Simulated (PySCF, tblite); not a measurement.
# C₆H₉GeOP: geometry, infrared bands and NMR shifts

What infrared bands and NMR shifts should C₆H₉GeOP (`C=[CH][Ge@H]([PH2])[c]1ccco1`) show?

The runs use tblite 0.8.0 and PySCF 2.14.0, with density-fitted response routines of our own; the level of theory stands in each step. All values are computed, except where a source is named. Atoms count from 0, in the outputs and in this text.

## (1) Starting geometry

18 atoms, charge 0, multiplicity 1; geometry from: force field or distance geometry start.

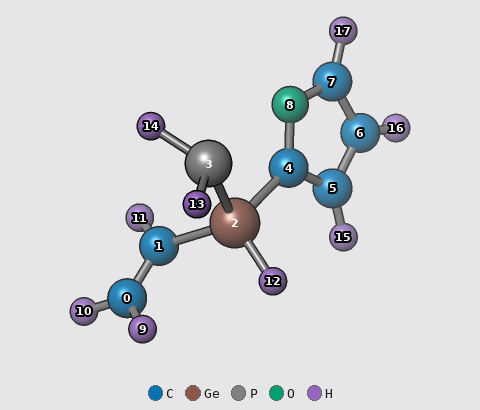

As it starts; carbon blue, germanium brown, phosphorus grey, oxygen teal, hydrogen purple, atoms numbered.

## (2) Relaxing the molecule with GFN2-xTB

The job: settings as JSON, then the geometry in Å.

```
{"job": {"kind": "relax", "xc": "GFN2-xTB", "basis": "xTB"}, "charge": 0, "multiplicity": 1}
C      3.026900    -1.286300    -0.342800
C      1.847700    -0.915900     0.135200
Ge     0.748300     0.238300    -0.901900
P      1.331400     2.439300    -0.519500
C     -1.095800     0.096400    -0.366300
C     -1.986400    -0.860700    -0.815400
C     -3.188200    -0.580100    -0.175600
C     -2.975400     0.524500     0.623500
O     -1.721000     0.896600     0.477100
H      3.397100    -0.964400    -1.314100
H      3.655800    -1.946200     0.246400
H      1.557400    -1.295900     1.128900
H      0.884600    -0.000100    -2.407200
H      2.368300     2.874900    -1.424100
H      1.791400     2.552500     0.863400
H     -1.812300    -1.681100    -1.504900
H     -4.121200    -1.094700    -0.244000
H     -3.717400     1.009000     1.264800
```

Started as:

```
OMP_NUM_THREADS=1 python probes_run.py task.json out
```

One launch serves the whole session: the jobs run in the order shown.

Standard output:

```text
step      E/eV     max force
  0    -703.40806    2.118
  1    -703.63915    1.616
  2    -703.84344    1.411
  3    -704.11207    1.686
  4    -704.21405    1.071
  5    -704.25412    0.615
  6    -704.26905    0.336
  7    -704.27885    0.253
  8    -704.29041    0.268
  9    -704.29712    0.175
 10    -704.30226    0.152
 11    -704.30660    0.145
 12    -704.31124    0.158
 13    -704.31502    0.158
 14    -704.31754    0.101
 15    -704.31930    0.093
 16    -704.32091    0.109
 17    -704.32231    0.098
 18    -704.32319    0.054
 19    -704.32367    0.050
 20    -704.32407    0.059
 21    -704.32458    0.076
 22    -704.32518    0.069
 23    -704.32576    0.049
 24    -704.32624    0.043
 25    -704.32670    0.064
 26    -704.32725    0.078
 27    -704.32797    0.067
 28    -704.32877    0.063
 29    -704.32953    0.067
 30    -704.33018    0.063
 31    -704.33078    0.067
 32    -704.33128    0.050
 33    -704.33171    0.048
 34    -704.33208    0.046
 35    -704.33250    0.052
 36    -704.33305    0.051
 37    -704.33375    0.059
 38    -704.33453    0.056
 39    -704.33536    0.065
 40    -704.33625    0.073
 41    -704.33718    0.070
 42    -704.33810    0.062
 43    -704.33893    0.076
 44    -704.33967    0.069
 45    -704.34035    0.054
 46    -704.34092    0.048
 47    -704.34132    0.048
 48    -704.34162    0.047
 49    -704.34192    0.046
 50    -704.34223    0.052
 51    -704.34252    0.040
 52    -704.34278    0.042
 53    -704.34307    0.041
 54    -704.34345    0.056
 55    -704.34392    0.066
 56    -704.34437    0.061
 57    -704.34475    0.058
 58    -704.34503    0.060
 59    -704.34558    0.064
 60    -704.34643    0.080
 61    -704.34753    0.087
 62    -704.34828    0.098
 63    -704.34883    0.085
 64    -704.34966    0.062
 65    -704.35046    0.056
 66    -704.35134    0.065
 67    -704.35220    0.079
 68    -704.35289    0.069
 69    -704.35336    0.040
 70    -704.35358    0.042
 71    -704.35380    0.059
 72    -704.35404    0.055
 73    -704.35482    0.043
 74    -704.35511    0.037
 75    -704.35561    0.039
 76    -704.35586    0.035
 77    -704.35608    0.029
 78    -704.35622    0.026
 79    -704.35631    0.025
 80    -704.35639    0.023
 81    -704.35648    0.019
 82    -704.35659    0.018
 83    -704.35666    0.016
 84    -704.35670    0.019
 85    -704.35675    0.020
 86    -704.35680    0.019
 87    -704.35685    0.016
 88    -704.35691    0.016
 89    -704.35697    0.015
 90    -704.35701    0.011
 91    -704.35704    0.010
 92    -704.35706    0.010
```

Along the way: (not every step is listed)

```
step  energy from step 0 (eV)  largest force (eV/Å)
   0                   0.0000                2.1184
   1                  -0.2311                1.6162
   2                  -0.4354                1.4105
   3                  -0.7040                1.6864
   4                  -0.8060                1.0714
   5                  -0.8461                0.6154
   6                  -0.8610                0.3355
   7                  -0.8708                0.2531
   8                  -0.8823                0.2682
  15                  -0.9112                0.0930
  22                  -0.9171                0.0693
  29                  -0.9215                0.0666
  36                  -0.9250                0.0513
  43                  -0.9309                0.0758
  50                  -0.9342                0.0517
  57                  -0.9367                0.0582
  64                  -0.9416                0.0625
  71                  -0.9457                0.0586
  78                  -0.9482                0.0261
  85                  -0.9487                0.0201
  87                  -0.9488                0.0157
  88                  -0.9488                0.0158
  89                  -0.9489                0.0152
  90                  -0.9489                0.0109
  91                  -0.9490                0.0096
  92                  -0.9490                0.0099
```

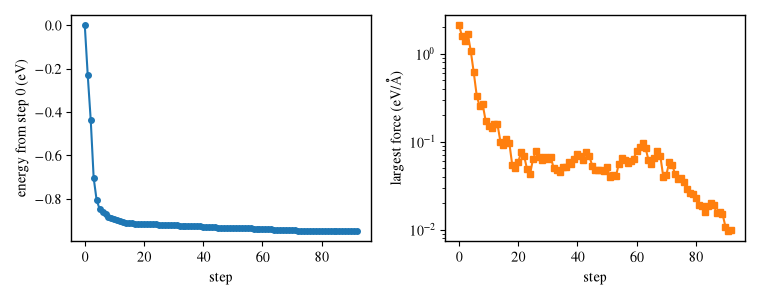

Energy and largest force along the relaxation.

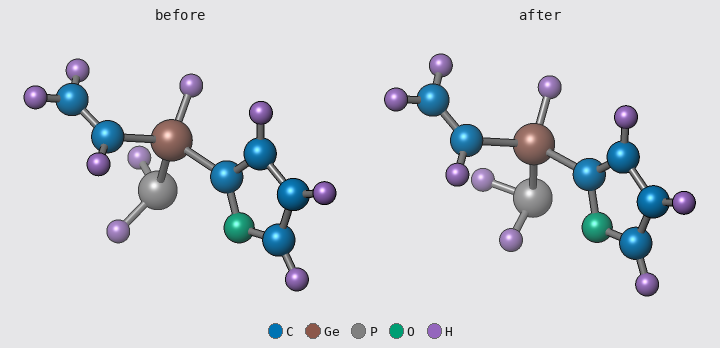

The geometry before (left) and after (right).

Close pairs (by a distance rule), those that changed most:

```
  bond  before (Å)  after (Å)  change (Å)
P3–H14       1.462      1.388      -0.074
C1–Ge2       1.902      1.972      +0.070
P3–H13       1.443      1.390      -0.054
 C4–O8       1.320      1.356      +0.036
 C5–C6       1.390      1.414      +0.024
 C7–O8       1.317      1.339      +0.023
Ge2–C4       1.926      1.948      +0.023
C7–H17       1.094      1.073      -0.021
```

The next job starts from the end point, and lists it.

## (3) Infrared spectrum with GFN2-xTB

The job: settings as JSON, then the geometry in Å.

```
{"job": {"kind": "ir", "xc": "GFN2-xTB", "basis": "xTB"}, "charge": 0, "multiplicity": 1}
C      3.054937    -1.394717    -0.394801
C      1.976394    -0.792559     0.073922
Ge     0.797558     0.369772    -0.996849
P      1.057719     2.641886    -0.664289
C     -1.058860     0.015731    -0.524046
C     -2.016458    -0.902169    -0.845781
C     -3.170496    -0.558265    -0.104882
C     -2.835220     0.545248     0.615816
O     -1.566437     0.898048     0.372267
H      3.350945    -1.294138    -1.427420
H      3.686804    -2.016671     0.222315
H      1.709496    -0.910182     1.117393
H      0.997417    -0.009602    -2.453986
H      2.444450     2.554930    -0.649428
H      0.976171     2.495608     0.713641
H     -1.904321    -1.720059    -1.529219
H     -4.116792    -1.059859    -0.112046
H     -3.392066     1.143315     1.310979
```

Standard output:

```text
mode    cm-1     km/mol
  1     -17.3      0.11
  2      40.9      0.05
  3      57.0      0.78
  4      66.2      0.57
  5     103.3      9.93
  6     114.5      5.58
  7     181.1      6.16
  8     208.5      7.86
  9     268.5      3.43
 10     330.0     25.22
 11     363.6     10.51
 12     478.6     21.46
 13     529.0     82.18
 14     576.1    150.67
 15     588.8     30.08
 16     618.3      4.99
 17     658.7    100.24
 18     710.1     26.72
 19     741.3     77.96
 20     768.5     10.49
 21     817.9      6.84
 22     845.4      0.37
 23     858.8      0.24
 24     886.7      3.18
 25     908.7     19.29
 26     988.6     12.02
 27    1022.6     14.05
 28    1031.9     34.39
 29    1078.4      3.84
 30    1108.3      9.62
 31    1121.9     11.09
 32    1163.0     32.09
 33    1213.4      5.89
 34    1242.7      9.24
 35    1359.9      1.89
 36    1399.7      2.44
 37    1435.8     11.09
 38    1559.3      9.63
 39    1654.8      5.30
 40    1868.0    380.87
 41    2258.2    109.48
 42    2322.6    142.40
 43    3015.0     35.58
 44    3061.3     40.34
 45    3089.0     38.73
 46    3157.2      5.37
 47    3166.2     21.37
 48    3181.9     30.39
```

Which atoms move in the most intense modes:

```
cm⁻¹  km/mol               atoms
 529    82.2   C1 48 %, Ge2 18 %
 576   150.7  H12 48 %, H14 12 %
 659   100.2            H12 79 %
 741    78.0  H14 68 %, H12 25 %
1868   380.9            H12 98 %
2258   109.5  H13 58 %, H14 39 %
2323   142.4  H14 58 %, H13 39 %
3061    40.3   H10 76 %, H9 18 %
```

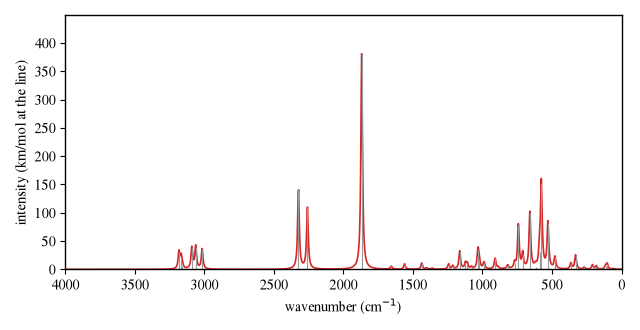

The infrared spectrum from these modes, unscaled. Lines are broadened to a width of 14 cm⁻¹ (Lorentzian).

## (4) Nuclear shieldings: PBE0/pcSseg-1

The job, as its differences from that of step 3:

```diff
@@ -1,2 +1,2 @@
-{"job": {"kind": "ir", "xc": "GFN2-xTB", "basis": "xTB"}, "charge": 0, "multiplicity": 1}
+{"job": {"kind": "nmr", "xc": "PBE0", "basis": "pcSseg-1"}, "charge": 0, "multiplicity": 1}
 C      3.054937    -1.394717    -0.394801
```

Method: GIAO PBE0/pcSseg-1 NMR shielding, non-relativistic, gas phase.

Standard output:

```text
coarse grid: 72336 points
cycle   1  E = -2726.4660698105  dE =  7.188e-01  |g| = 9.762e-01  |ddm| = 4.149e+00
cycle   2  E = -2726.4225362949  dE =  4.353e-02  |g| = 1.058e+00  |ddm| = 1.171e+00
cycle   3  E = -2726.5608655290  dE = -1.383e-01  |g| = 1.246e-01  |ddm| = 7.303e-01
cycle   4  E = -2726.5631061265  dE = -2.241e-03  |g| = 6.017e-02  |ddm| = 1.189e-01
cycle   5  E = -2726.5637192097  dE = -6.131e-04  |g| = 1.249e-02  |ddm| = 4.264e-02
cycle   6  E = -2726.5637502415  dE = -3.103e-05  |g| = 5.155e-03  |ddm| = 1.586e-02
cycle   7  E = -2726.5637566452  dE = -6.404e-06  |g| = 1.249e-03  |ddm| = 5.219e-03
final grid: 151768 points
cycle   8  E = -2726.5637143628  dE =  6.192e-07  |g| = 2.059e-03  |ddm| = 3.523e-03
cycle   9  E = -2726.5637117609  dE =  2.602e-06  |g| = 3.881e-03  |ddm| = 5.023e-03
cycle  10  E = -2726.5637153914  dE = -3.631e-06  |g| = 3.502e-04  |ddm| = 3.333e-03
cycle  11  E = -2726.5637154166  dE = -2.513e-08  |g| = 4.186e-05  |ddm| = 3.150e-04
cycle  12  E = -2726.5637154169  dE = -3.447e-10  |g| = 7.518e-06  |ddm| = 4.798e-05
converged SCF energy = -2726.5637154169

GIAO shielding tensors (ppm)
atom      isotropic    diamagn.    paramagn.     s11        s22        s33       span
  0 C       48.908     253.463    -204.556    -73.409     57.305    162.827    236.236
  1 C       37.643     260.302    -222.659    -79.460     31.184    161.204    240.664
  2 Ge    1431.290    2755.946   -1324.657   1374.692   1442.116   1477.061    102.369
  3 P      609.595     966.319    -356.724    562.243    604.501    662.041     99.798
  4 C       28.174     260.004    -231.830    -47.458     27.768    104.212    151.670
  5 C       61.085     256.124    -195.039    -35.727     62.832    156.149    191.876
  6 C       69.798     259.678    -189.880    -18.795     66.180    162.010    180.805
  7 C       35.154     250.110    -214.956    -42.961     39.983    108.439    151.400
  8 O       13.957     399.291    -385.334   -124.618    -83.251    249.741    374.359
  9 H       25.656      31.051      -5.396     21.157     24.501     31.309     10.152
 10 H       25.334      28.775      -3.441     21.809     24.413     29.781      7.972
 11 H       25.145      33.984      -8.839     21.651     24.173     29.611      7.960
 12 H       26.614      30.398      -3.784     20.566     21.548     37.729     17.163
 13 H       30.599      29.319       1.280     24.641     27.713     39.443     14.802
 14 H       29.882      29.873       0.009     24.495     27.797     37.355     12.860
 15 H       24.743      33.684      -8.941     22.015     23.826     28.388      6.373
 16 H       24.995      31.276      -6.282     22.926     25.502     26.555      3.629
 17 H       23.942      29.626      -5.684     20.831     24.379     26.617      5.787
```

Run time: 51 s. Hardware: 1 thread of Intel Xeon Platinum 8559C, shared host; peak memory 1 GiB.

The references, computed at this level on geometries of the same kind, shield at (ppm): ¹H TMS 31.72, ¹³C TMS 186.9, ¹⁷O H2O 336.1, ³¹P H3PO4 318.4, ⁷³Ge GeMe4 1331. Their shielding less the atom's gives the shift. The references are single molecules in the gas phase, so shifts against H2O, NH3, PH3, H3PO4 or CFCl3 are not on the usual liquid scales and can be off by tens of ppm. Atoms listed in one row are averaged.

```
   atoms                                          environment  σ (ppm)  δ (ppm)
      C4  substituted aromatic carbon next to the ring oxygen     28.2    158.8
      C7                  aromatic CH next to the ring oxygen     35.2    151.8
      C1                                            alkene CH     37.6    149.3
      C0                                 terminal =CH2 carbon     48.9    138.0
      C5                                          aromatic CH     61.1    125.8
      C6                                          aromatic CH     69.8    117.1
     H17   hydrogen on an aromatic CH next to the ring oxygen    23.94     7.77
     H15                           hydrogen on an aromatic CH    24.74     6.97
     H16                           hydrogen on an aromatic CH    24.99     6.72
     H11                             hydrogen on an alkene CH    25.15     6.57
     H10                   hydrogen on a terminal =CH2 carbon    25.33     6.38
      H9                   hydrogen on a terminal =CH2 carbon    25.66     6.06
     H12             hydrogen on a germanium bonded to 2 C, P    26.61     5.10
H13, H14                hydrogen on a phosphorus bonded to Ge    30.24     1.48
     Ge2                        germanium bonded to 2 C, P, H     1431     -100
      P3                         phosphorus bonded to Ge, 2 H    609.6   -291.2
      O8                                 aromatic ring oxygen     14.0    322.1
```

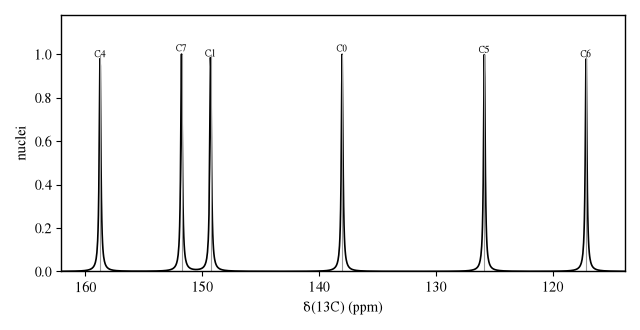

¹³C lines at the computed shifts, without couplings. Lines are broadened to a width of 0.17 ppm (Lorentzian).

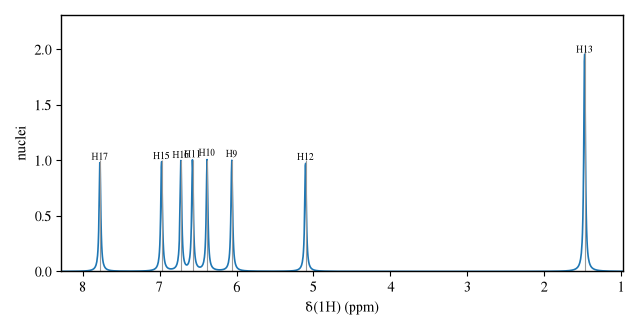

¹H lines at the computed shifts, without couplings. Lines are broadened to a width of 0.03 ppm (Lorentzian).

The run also stored atomic charges by several schemes (e):

```
atoms  Mulliken    IAO  Hirshfeld  ESP fit
   C0     -0.13  -0.28      -0.09    -0.34
   C1     -0.48  -0.38      -0.13    -0.33
  Ge2      0.54   0.62       0.31     0.37
   P3     -0.04  -0.07      -0.02    -0.32
   C4     -0.11  -0.09      -0.05    -0.05
   C5     -0.14  -0.21      -0.09    -0.20
   C6     -0.17  -0.22      -0.09    -0.22
   C7      0.16   0.01       0.01    -0.12
   O8     -0.38  -0.23      -0.06    -0.04
```

IAO charges:

C0 -0.28; C1 -0.38; Ge2 0.62; P3 -0.07; C4 -0.09; C5 -0.21; C6 -0.22; C7 0.01; O8 -0.23; H9 0.14; H10 0.15; H11 0.15; H12 -0.09; H13 0.00; H14 0.00; H15 0.17; H16 0.17; H17 0.17

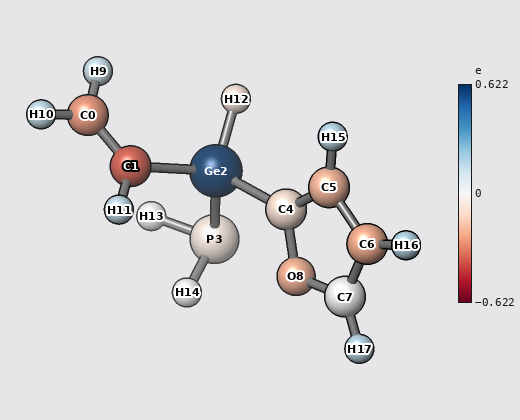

IAO charges, as colours on the atoms.

Mayer bond orders: C0–C1 1.96, C1–Ge2 0.87, Ge2–P3 1.07, Ge2–C4 0.78, C4–C5 1.58, C5–C6 1.28, C6–C7 1.59, C7–O8 1.09, O8–C4 1.01.

Ring of atoms C4, C5, C6, C7, O8: NICS(0) -12.0, NICS(1) -10.9, NICS(1)zz -27.5 ppm (means of both faces).

## (5) Outcome

```
                                                              quantity                                               value
                             strongest single infrared mode (GFN2-xTB)                               1868 cm⁻¹, 381 km/mol
                                          zero-point energy (GFN2-xTB)                                       77.5 kcal/mol
                                ¹³C shifts against TMS (PBE0/pcSseg-1)        158.8, 151.8, 149.3, 138.0, 125.8, 117.1 ppm
¹H shifts against TMS (PBE0/pcSseg-1, means over atoms taken as alike)  7.77, 6.97, 6.72, 6.57, 6.38, 6.06, 5.10, 1.48 ppm
                             ⁷³Ge shifts against GeMe4 (PBE0/pcSseg-1)                                            -100 ppm
                              ³¹P shifts against H3PO4 (PBE0/pcSseg-1)                                          -291.2 ppm
                                ¹⁷O shifts against H2O (PBE0/pcSseg-1)                                           322.1 ppm
```

What this shows: Over 92 steps the energy fell by 0.949 eV; of the close pairs, P3–H14 changed most, 1.462 to 1.388 Å. The lowest mode is slightly imaginary (17i cm⁻¹), a soft motion within the noise of the Hessian, so the minimum is not strictly shown. The strongest single mode, at 1868 cm⁻¹, moves mainly H12. Unscaled tight-binding wavenumbers are off by several per cent, some by more. Its intensities can rank the bands wrongly. At PBE0/pcSseg-1: The widest tensor belongs to O8: span 374 ppm, with a paramagnetic part of -385 ppm. NICS(1)zz of -28 ppm above the planar ring from C4 marks a diatropic (aromatic) ring current. Spin-orbit coupling is left out, which matters for shieldings and couplings at and beside the heavy atoms.
